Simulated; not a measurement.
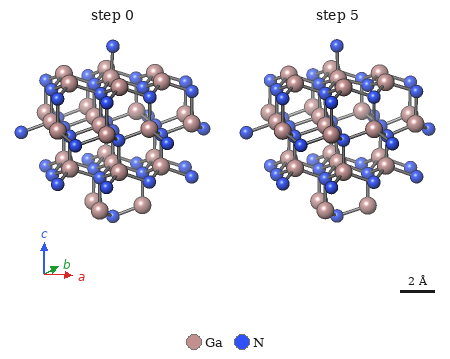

The structure of a defect cell of composition Ga$_{47}$N$_{48}$ (cell charge −3) before (left) and after (right) a relaxation, at one scale.

A ball-and-stick model of the atoms within 5.8 Å of the atom that moves most (axes of the cell of the calculation (origin shifted)), seen slightly off an axis.

The calculation used an electronic-structure code, DFT, PBEsol, PAW, plane waves. Settings: plane-wave cutoff 420 eV; k-point mesh 1 × 1 × 1; mesh shifted by (0.25, 0.25, 0.25); no spin polarisation; atoms relaxed in a fixed cell; force threshold 0.03 eV/Å; at most 80 steps.

Summarise the run.

Answer. An N atom moves most: 0.17 Å along [−3 −2 −1]. By element the largest moves are N 0.17 Å, Ga 0.13 Å. The cell stays as it was. Near-neighbour distances that change, for instance: Ga–N 2.029 → 1.849 Å, Ga–N 1.969 → 1.855 Å, Ga–N 1.953 → 1.846 Å, Ga–N 1.890 → 1.988 Å. Bond angles that change, for instance: Ga–N–Ga 113.4° → 105.4°, N–Ga–N 110.0° → 117.7°, N–Ga–N 109.4° → 116.9°. The energy falls by 2.668 eV per cell of the calculation in 4 accepted moves (5 points after the start). Largest force component: 3.1 eV/Å at the start, 0.024 eV/Å at the end. 1 step only repeated the SCF at the same geometry. Cost: 11 s on 1 × NVIDIA H100 80GB HBM3 with 4 threads of AMD EPYC 7R13 Processor, peak memory 1.6 GiB.

Limits of the set-up: the cell is charged, on a uniform background, and energies carry no finite-size correction.
